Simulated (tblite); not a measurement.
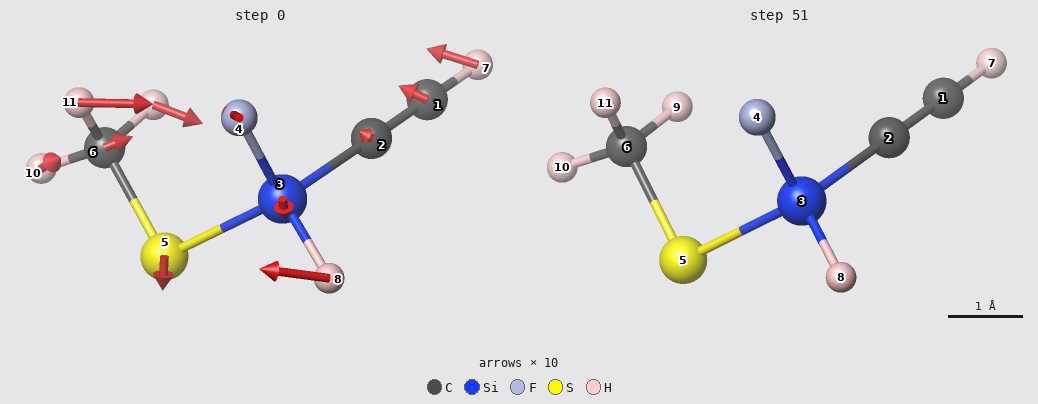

The structure of C₃H₅FSSi before (left) and after (right) a relaxation, at one scale. The red arrows give the displacements, 10 times their true length.

The picture is a ball-and-stick view, seen from a free direction.

All numbers below come from GFN2-xTB geometry optimisation, gas phase (tblite). 

Q: What changed between the two?

A: The energy falls by 5.48 kJ/mol in 51 geometry steps. The largest move after the best rigid fit is that of H11, 0.11 Å. Largest moves by element: H 0.11 Å, F 0.08 Å, S 0.05 Å, C 0.04 Å, Si 0.04 Å. Among the contacts that change: Si3–H8 1.481 → 1.442 Å, S5–C6 1.797 → 1.823 Å, C2–Si3 1.864 → 1.845 Å, C1–H7 1.067 → 1.052 Å. Bond angles that change, for instance: C2–Si3–H8 111.7° → 116.6°, C2–Si3–F4 108.6° → 105.6°, H9–C6–H10 107.3° → 110.1°.

Timing: the GFN2-xTB geometry optimisation behind this (11 atoms in its input) took 0.47 s of wall time on one thread of Arm Neoverse N1, with a peak memory of 0.18 GiB. The host was shared, so the time is rough.
